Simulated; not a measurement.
# Band structure of SnI₂

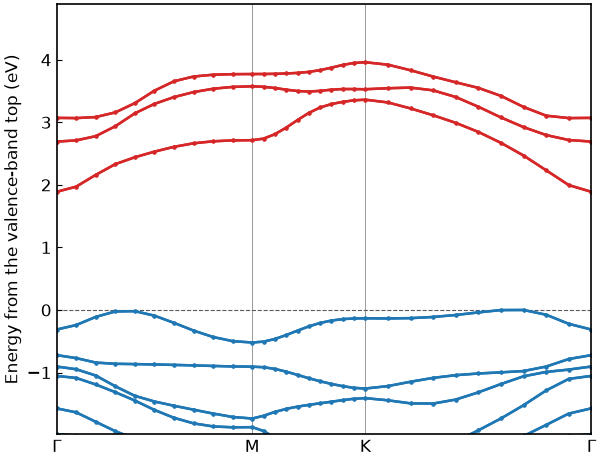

A single layer of SnI₂ with a hexagonal cell, 3.7 Å from its lowest to its highest nuclei, a = 4.575 Å in the plane. These bands were calculated with the PBE functional and spin–orbit coupling (a plane-wave cutoff of 420 eV and 6 × 6 × 1 k-points). Dots are the computed points. Zero is the top of the valence band.

Along this path the valence-band top lies between Γ and K (about 30 % of the way from Γ) and the conduction-band bottom at Γ. That makes an indirect gap of 1.89 eV. Vertical transitions start at 2.20 eV, at Γ. The uppermost valence band stands alone and spans 0.5 eV. Gaps from PBE tend to fall short of measured ones, often by a third or more.

```
point  highest filled (eV)  lowest empty (eV)  difference (eV)
    Γ                −0.31               1.89             2.20
    M                −0.52               2.71             3.24
    K                −0.13               3.36             3.50
```

Cost of the run (SCF and bands, PBE, spin-orbit, SnI2, 3 atoms, k-mesh 6×6×1, cutoff 420 eV): 12 s of wall time on 1 × NVIDIA H100 80GB HBM3 (shared by up to 6 runs) with 3 threads of AMD EPYC 7R13 (Zen 3), shared host.
